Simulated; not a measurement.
# Quasiparticle gap of BAs (honeycomb monolayer), part 2 of 2

Aim: the quasiparticle gap of BAs (honeycomb monolayer), starting from PBE.

PBE, then G0W0 on it, plane waves, PAW. Known limits of the many-body steps: not at the basis limit; coarse mesh for a sheet; no spin-orbit coupling.

So far. Step 2 (The PBE band structure): The gap is direct, at (0.333, 0.333, 0.000). Step 3 (One-shot GW): The gap on the mesh goes from 0.76 eV to 1.33 eV, a correction of +0.57 eV. Between the two edge states, bare exchange in place of the xc potential would open the gap by 3.90 eV, and correlation takes back 3.32 eV.

## (3) One-shot GW (continued)

Level of this step: G0W0 on PBE, plane waves, PAW.

Limits: finite bands, cutoff and mesh; coarse mesh for a sheet; no spin-orbit coupling. v1 is the top filled band, c1 the lowest empty one. The levels before and after the correction (eV, zero at the valence-band top of each column):

|  | conduction bottom | valence top |
| --- | --- | --- |
| Kohn-Sham | 0.76 | 0.00 |
| G0W0 | 1.33 | 0.00 |

|  | level | occupation | energy (eV) |
| --- | --- | --- | --- |
| Kohn-Sham | (0.333 0.333 0) v2 | 2 | -5.981 |
| Kohn-Sham | (0.333 0.333 0) v1 | 2 | 0.000 |
| Kohn-Sham | (0.333 0.333 0) c1 | 0 | 0.755 |
| Kohn-Sham | (0.333 0.333 0) c2 | 0 | 6.419 |
| G0W0 | (0.333 0.333 0) v2 | 2 | -5.996 |
| G0W0 | (0.333 0.333 0) v1 | 2 | 0.000 |
| G0W0 | (0.333 0.333 0) c1 | 0 | 1.327 |
| G0W0 | (0.333 0.333 0) c2 | 0 | 6.911 |

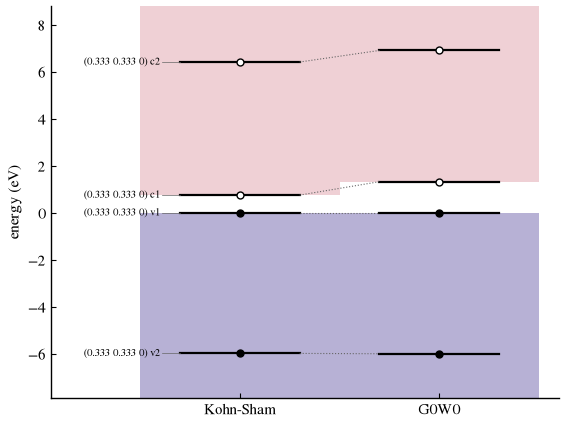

Levels before and after the correction. Shaded: valence and conduction bands. Filled marks are occupied levels, open marks empty ones.

The parts of the quasiparticle energy at the two band edges (eV; QP = start + Σx + Σc − Vxc):

| run | edge | start | Σx | Σc | Vxc | Z | QP |
| --- | --- | --- | --- | --- | --- | --- | --- |
| G0W0 | valence top | -4.91 | -13.47 | 0.32 | -12.73 | 0.64 | -5.33 |
| G0W0 | conduction bottom | -4.15 | -7.91 | -3.00 | -11.07 | 0.63 | -4.00 |

## (4) What spin-orbit coupling does to the gap

Spin-orbit coupling can split or shift the edges; a non-collinear run measures by how much.

This step: DFT, PBE with spin-orbit coupling, plane waves, PAW.

Contents of input.yaml:

```yaml
crystal:
  lattice:
    - [3.3844929256, 0.0, 0.0]
    - [-1.6922464628, 2.9310568525, 0.0]
    - [0.0, 0.0, 23.2]
  atoms:
    - { symbol: B, position: [0.3333333333, 0.6666666667, 0.4998895178] }
    - { symbol: As, position: [0.6666666667, 0.3333333333, 0.5001104822] }
  periodic: [true, true, false]
kpoints:
  mp_grid: { grid: [9, 9, 1] }
  band_path:
    path:
      - [0, 0, 0]
      - [0.5, 0, 0]
      - [0.3333333333333, 0.3333333333333, 0]
      - [0, 0, 0]
    npoints: 10
hamiltonian:
  xc: pbe
scf:
  occupations: { method: fermi_dirac, width: 0.02 }
  n_extra_bands: 8
magnetization:
  noncollinear: true
  spin_orbit: true
output:
  eigenvalues: true
  write_density: true
  write_potential: true
  elf: true
  volumetric_format: npy
```

On the command line:

```
dft run input.yaml --threads 3 --pin off --max-ram 92160MiB --backend cuda --events-out ev --progress --plain --runs-dir out --devices 1 --max-vram 13GiB  # rebuilt from the run's record
```

Numbers of over 12 decimals in the logs are rounded to 6 here.

The program printed:

```text
[...]
GPUs: using 1 of 1 available (devices: 1).
[...]
non-collinear run that drives no moment, with spin-orbit: no starting moment large enough to seed its density (crystal.atoms[].spin), no starting occupations that ask for one, no magnetisation constraint and no magnetic field, so the semilocal B_xc is pinned to zero
[...]
GPU FFT provider: cuFFT
GPU libraries: cuBLAS 13.8.2, cuFFT 12.4.0, cuSOLVER 12.3.4
Crystal: 2 atoms, lattice volume = 230.147 Å³
Basis set: ecut = 420 eV, 4517 PW (Γ)
Bands: 26, of which v1, the nominal top of the filled ones, is band 18 counted from 1 (17 counted from 0)
Symmetry: 6 space group operations + 6 with time reversal
[...]
k-points: 12 of 81 (time reversal used)
Projection manifold: j_resolved (fully-relativistic pseudo-atomic orbitals)
[...]
GPU buffer pool allocated for 92160 grid points (all kernels)
[...]
SCF iter   1: F=—  HF=-5012.119764 eV  |F-HF|=—  |Δ(HF+E_count)|=         —  Δρ=2.69e-2  dr2=2.31e0  dr2_m=0.00e0 (ungated)  ethr=3.10e-3  |M|=0.00e0 ∫|m|=0.00e0 μB  |m|>n=0.0e0 m-floor=0.0e0 τ_xc=0.0e0  β_m=0.30  ⟨swp⟩=17.2  Hψ=3095  notcnv=0
[...]
SCF iter   8: F=-5011.468764 eV  HF=-5011.468764 eV  |F-HF|=5.79e-8  |Δ(HF+E_count)|=   1.12e-6  Δρ=4.59e-6  dr2=8.22e-8  dr2_m=0.00e0 (ungated)  ethr=5.56e-10  |M|=0.00e0 ∫|m|=0.00e0 μB  |m|>n=0.0e0 m-floor=0.0e0 τ_xc=0.0e0  ⟨swp⟩=18.2  Hψ=2582  notcnv=0
SCF 1 converged in 8 iterations: F = -5011.468764 eV  dr2 = 8.22e-8
[...]
SCF converged after 8 iterations
Magnetization: |M| = 0.0000 μB,  M = (+0.0000, +0.0000, +0.0000) μB
Absolute magnetization: 0.0000 μB (∫|m|)
  site 0: m = (+0.0000, +0.0000, +0.0000) μB, |m| = 0.0000 μB  (R = 0.81 Å)
  site 1: m = (+0.0000, +0.0000, +0.0000) μB, |m| = 0.0000 μB  (R = 0.81 Å)
Free energy (F): -5011.468764 eV
[...]
Internal energy: -5011.468764 eV  (E = F + TS)
E sigma→0 (E₀):  -5011.468764 eV
Fermi energy:    -4.530811 eV
[...]
--- Band table (eV; the first three rows and the last of 12) ---
  k-point 0: bands = [... 14 lower, -6.5169, -6.5169, -6.3729, -6.3729, -1.3011 (-1.3012°), -1.3011 (-1.3012°), -1.1130 (-1.1131°), -1.1130 (-1.1131°), ... 4 higher]
  k-point 1: bands = [... 14 lower, -7.4982, -7.4978, -6.7909, -6.7909, -1.1058 (-1.1059°), -1.1058 (-1.1058°), -0.9674 (-0.9675°), -0.9674 (-0.9675°), ... 4 higher]
  k-point 2: bands = [... 14 lower, -8.0691, -8.0688, -7.4943, -7.4943, -1.5586, -1.5584, -0.4179 (-0.4181°), -0.4176 (-0.4178°), ... 4 higher]
  k-point 11: bands = [... 14 lower, -10.9524, -10.8296, -4.9101, -4.9080, -4.1542, -4.1509, 1.5089, 1.5148, ... 4 higher]
  ° read free of the cell's end (the report's vacuum.weakly_bound_levels)
```

Elapsed: 9.2 s, on 1 × NVIDIA H100 80GB HBM3 (shared by 6 runs) with 3 threads of AMD EPYC 7R13 (Zen 3), shared host; peak memory 1.1 GiB.

This step gave:

```
filled bands                    : 18
gap                             : 0.7539 eV
valence top at                  : K
conduction bottom at            : K
least direct gap                : 0.7539 eV
cell height                     : 23.2 Å
thickness between outer atoms   : 0.005126 Å
ionisation potential (top face) : 4.906 eV
electron affinity (top face)    : 4.152 eV
```

The gap stands +0.01 eV against PBE, no more than the change of mesh can make.

With spin-orbit coupling the PBE gap goes from 0.741 eV to 0.754 eV, a change no larger than that of the mesh.

## (5) Summary of results

```json
{
  "PBE gap": "0.74 eV, direct",
  "G0W0 gap on the mesh": "1.33 eV, from k = (0.333, 0.333, 0.000) to k = (0.333, 0.333, 0.000)",
  "with the spin-orbit change": "1.33 eV",
  "GW settings": "9×9×1 mesh, 602 empty bands, screening to 110 eV",
  "known limits": "not at the basis limit; coarse mesh for a sheet"
}
```

What this shows: G0W0 changes the gap by +0.57 eV, from 0.76 eV to 1.33 eV on the mesh: the valence edge shifts by −0.42 eV and the conduction edge by +0.15 eV on the run's own scale; in a sheet such absolute shifts are far from their band limit. Z is 0.64 and 0.63 at the edges, low enough that weight is lost to satellites. The GW step took 55 s, about 7.5 times the 7.4 s of the PBE step. The run is at finite bands, cutoff and mesh; with a second rung (611 bands and 110 eV gave 1.33 eV, 1116 bands and 165 eV 1.33 eV), a line in one over the bands estimates the limit at 1.34 eV on this mesh. The mesh in the plane is coarse for a sheet; gap and any exciton binding can still move on denser ones.

[Paths, hosts, dates, memory and timing lines, banners, echoed tables and standing remarks are left out of the program output.]

[Logs are printed without paths, hosts, clocks, repeated set-up lines and the standing remarks that a program may print on its own settings, such as how far it seeks lower states.]

[Runs of the session that timed out or met a known fault of the program may be left out.]

[Cells called generated may have been cut or substituted from an entry of the Crystallography Open Database or the Materials Project.]

[Hosts, paths, dates, database ids (printed as entryN), source tags and the programs' standing remarks are cut or masked in the printed files.]
